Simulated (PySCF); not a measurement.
**C4H8AlFO: density, localisation and related maps**

The calculation's input:

```
{"job": {"kind": "uv", "xc": "B3LYP", "basis": "def2-SVPD", "nstates": 8, "ntriplets": 3}, "charge": 0, "multiplicity": 1}
C      2.215122     0.473196     0.969146
O      0.916616     0.609714     0.446857
C      0.141639    -0.579517     0.289238
C     -1.079058    -0.328522    -0.173455
C     -2.067361    -1.424511    -0.421320
Al    -0.520485     1.616178    -0.334583
F     -0.936097     2.781952     0.763255
H      2.646124     1.470691     1.029432
H      2.186320     0.032784     1.970460
H      2.832913    -0.149195     0.314405
H      0.647047    -1.495968     0.568698
H     -1.646836    -2.405115    -0.193766
H     -2.952708    -1.268238     0.192299
H     -2.385325    -1.407951    -1.462179
H     -0.002327     2.082492    -1.692640
```

Launched as:

```sh
OMP_NUM_THREADS=1 python probes_run.py task.json out
```

Geometry: GFN2-xTB.

Computed with B3LYP/def2-SVPD, SCF density, gas phase in PySCF.

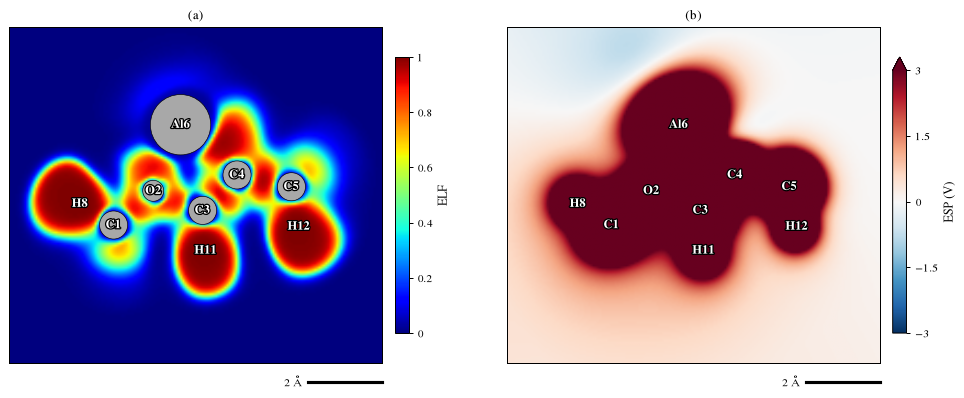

Figure 1. (a) ELF; (b) electrostatic potential on the plane of atoms O2, Al6 and C4. Grey discs cover the atomic cores in the ELF map.

**What do the fields say about this system?**

The section cuts through C, O, Al and H sites. C–C (1.33 Å): the ELF peaks at about 0.90 between the atoms (a short, multiple covalent bond). C–O (1.41 Å): the ELF peaks at about 0.90 between the atoms: a shared but strongly polarised pair. Al–O (1.92 Å): the ELF peaks at about 0.85 in the valence shell of O, 0.6 Å from its nucleus, and is about 0.40 at the midpoint. C–Al (2.03 Å): the ELF peaks at about 0.95 between the atoms (a polar covalent bond). C–H (1.08 Å): the ELF climbs to about 1 towards the hydrogen, as it does in any bond to H; an ordinary covalent bond to hydrogen. In this plane, outside the dense part of the molecule, the potential is most negative (−0.8 V) near F7, which lies off the plane.

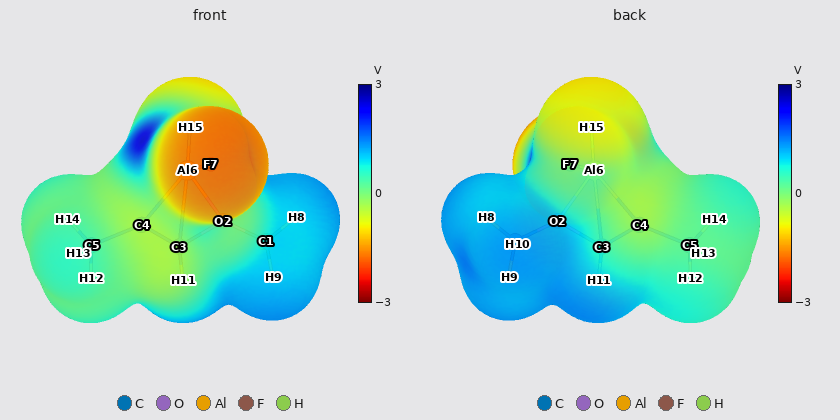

Figure 2. The molecular electrostatic potential painted on the density surface at 0.002 e/bohr³, seen from the front and from behind; red is negative and blue positive.

**Which sites attract a positive test charge, and which a negative one?**

A positive charge is drawn to the negative regions and a negative charge to the positive ones. The most negative region (about −1.8 V) lies over F7, the most positive (about +2.1 V) over Al6.

**What dipole moment does the calculation give?**

Its dipole moment is 4.48 D.

Time and hardware: the TDDFT B3LYP/def2-SVPD run behind this (15 atoms in its input) needed 94 s of wall time on one thread of Intel Xeon at 2.5 GHz, with a peak memory of 0.81 GiB. The host was shared with other jobs.
